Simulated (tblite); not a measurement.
## Run report: CH$_{8}$NOSi (charge +1), property calculation

The run: property calculation of CH$_{8}$NOSi, charge +1, SMILES [NH3+]CO[SiH3]. Method and program: IPEA1-xTB, R-SCC, ddPCM solvent (tblite 0.8.0).

The geometry comes from this level: GFN2-xTB.

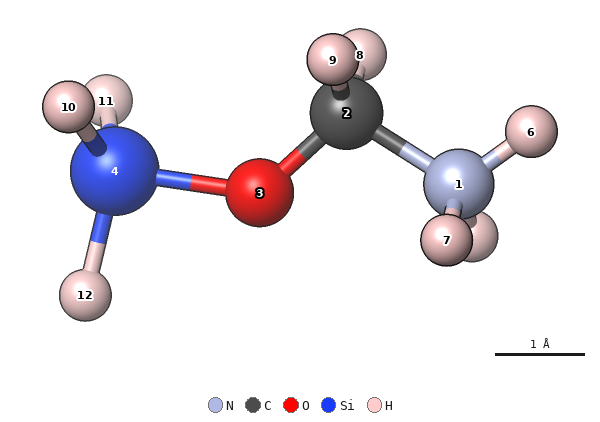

Fig. 1: The structure (ball-and-stick view, seen at a tilt; atoms are numbered from 1 in the order of the input). Bond lengths as drawn: C–H 1.10 Å, C–N 1.52 Å, C–O 1.35 Å, H–N 1.03 Å, H–Si 1.45 to 1.46 Å and O–Si 1.68 Å.

**Input file (job.py)**
```python
import json
import numpy as np
from tblite.interface import Calculator
from tblite.interface import symbols_to_numbers

geometry = """
N     -1.441230     0.865880     0.809920
C     -0.484550    -0.270620     0.497890
O      0.396680     0.219190    -0.399830
Si     1.700310    -0.537040    -1.149320
H     -1.882380     1.171000    -0.069860
H     -2.163450     0.598220     1.489610
H     -0.895340     1.661600     1.171760
H     -1.079190    -1.105560     0.101210
H     -0.009420    -0.573540     1.441670
H      2.600740    -0.969110    -0.085520
H      1.157790    -1.677120    -1.880890
H      2.100050     0.617090    -1.926640
"""
lines = [l.split() for l in geometry.strip().splitlines()]
symbols = [l[0] for l in lines]
numbers = np.array(symbols_to_numbers(symbols))
positions = np.array([l[1:4] for l in lines], float) / 0.529177210903

tb = Calculator("IPEA1-xTB", numbers, positions, charge=1, uhf=0)
tb.set("verbosity", 0)
tb.add("ddX-solvation", 20.7, "pcm")
tb.add("bond-orders")
tb.add("molecular-multipoles")
res = tb.singlepoint()

thr = 0.1
print(f"Energy: {res.get('energy') * 2625.4996:.8f} kJ/mol")
eps = np.atleast_2d(res.get("orbital-energies")) * 27.211386
occ = np.atleast_2d(res.get("orbital-occupations"))
filled = occ.sum(axis=0) if eps.shape[0] == 1 else occ[0]
homo = np.nonzero(filled > 0.5)[0].max()
print("  MO   occupation   energy/eV")
for i in range(max(0, homo - 4), min(eps.shape[1], homo + 5)):
    print(f"{i + 1:4d} {filled[i]:10.4f} {eps[0, i]:12.4f}")
mu = res.get("dipole") * 2.541746
print(f"|mu|: {np.linalg.norm(mu):.4f} D, components " + " ".join(f"{c:.4f}" for c in mu))
q = res.get("charges")
print("atom     charge    atomic energy/Eh")
for i, (s, e) in enumerate(zip(symbols, res.get("energies"))):
    print(f"{s:<2}{i + 1:<3} {q[i]:9.4f} {e:14.6f}")
bo = res.get("bond-orders")
bo = bo[..., 0] if bo.ndim == 3 else bo
print("Bond orders above {}:".format(thr))
for i in range(len(symbols)):
    for k in range(i):
        if bo[i, k] > thr:
            print(f"  {symbols[k]}{k + 1}-{symbols[i]}{i + 1}  {bo[i, k]:.3f}")
print("traceless quadrupole (xx xy yy xz yz zz, e bohr^2):", np.round(res.get("quadrupole"), 4))
out = {k: np.asarray(res.get(k)).tolist() for k in ("energy", "gradient", "charges", "dipole", "orbital-energies", "orbital-occupations", "bond-orders", "energies", "quadrupole")}
out.update(symbols=symbols, positions=(positions * 0.529177210903).tolist())
json.dump(out, open("results.json", "w"))
```

Run on 1 thread of Intel Xeon (Granite Rapids), 64 GiB of memory available, shared host.

Command:
```bash
python job.py
```

**The program's output**
```
Energy: -45057.01091447 kJ/mol
  MO   occupation   energy/eV
   9     2.0000     -15.2685
  10     2.0000     -13.4518
  11     2.0000     -12.7692
  12     2.0000     -12.2859
  13     2.0000     -12.0396
  14     0.0000      -6.6623
  15     0.0000      -5.2685
  16     0.0000      -4.1327
  17     0.0000      -3.9358
|mu|: 8.5596 D, components -6.8342 2.6777 4.4034
atom     charge    atomic energy/Eh
N 1     -0.1124      -3.798323
C 2      0.1321      -2.524910
O 3     -0.2275      -4.635834
Si4      0.2785      -2.112411
H 5      0.2767      -0.491511
H 6      0.2895      -0.484051
H 7      0.2766      -0.491538
H 8      0.1221      -0.501510
H 9      0.1221      -0.501533
H 10    -0.0516      -0.538449
H 11    -0.0515      -0.538390
H 12    -0.0546      -0.542849
Bond orders above 0.1:
  N1-C2  0.934
  C2-O3  1.013
  O3-Si4  1.408
  N1-H5  0.921
  N1-H6  0.904
  N1-H7  0.921
  C2-H8  0.970
  C2-H9  0.970
  Si4-H10  0.957
  Si4-H11  0.957
  Si4-H12  0.947
traceless quadrupole (xx xy yy xz yz zz, e bohr^2): [  5.6652 -13.0282  -3.0701 -11.5614   7.7944  -2.5951]
```

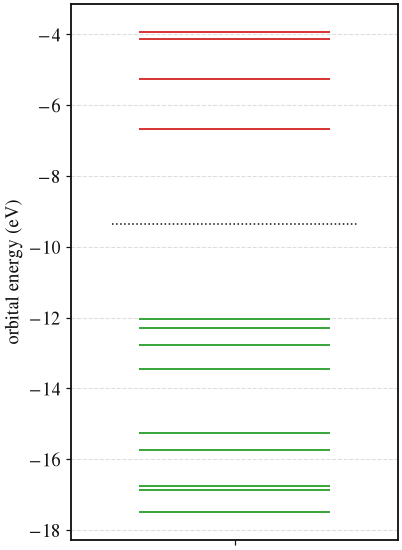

Fig. 2: Orbital energies near the frontier; the dotted line parts filled from empty levels, and levels within 0.02 eV of each other stand side by side. Highest filled −12.04 eV, lowest empty −6.66 eV, 5.38 eV apart.

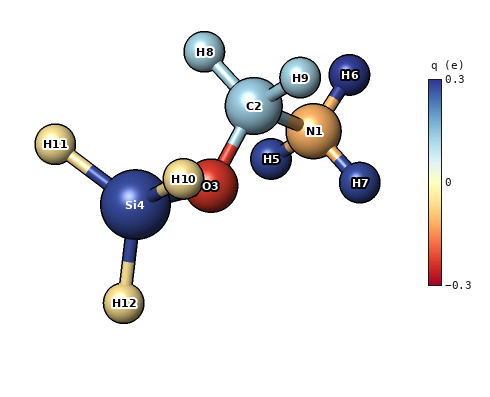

Fig. 3: Mulliken charges, as the colour of each atom (ball-and-stick view, seen at a tilt; atoms are numbered from 1 in the order of the input). By element: N −0.11, C +0.13, O −0.23, Si +0.28 and H −0.05 to +0.29 e.

**Key numbers**

| quantity | value |
| --- | --- |
| outcome | converged |
| total energy | −17.161309 hartree |
| basis functions | 40 |
| largest force | 3.644 eV/Å |
| HOMO | −12.04 eV |
| LUMO | −6.66 eV |
| wall time | 0.56 s |
| peak memory | 0.11 GiB |
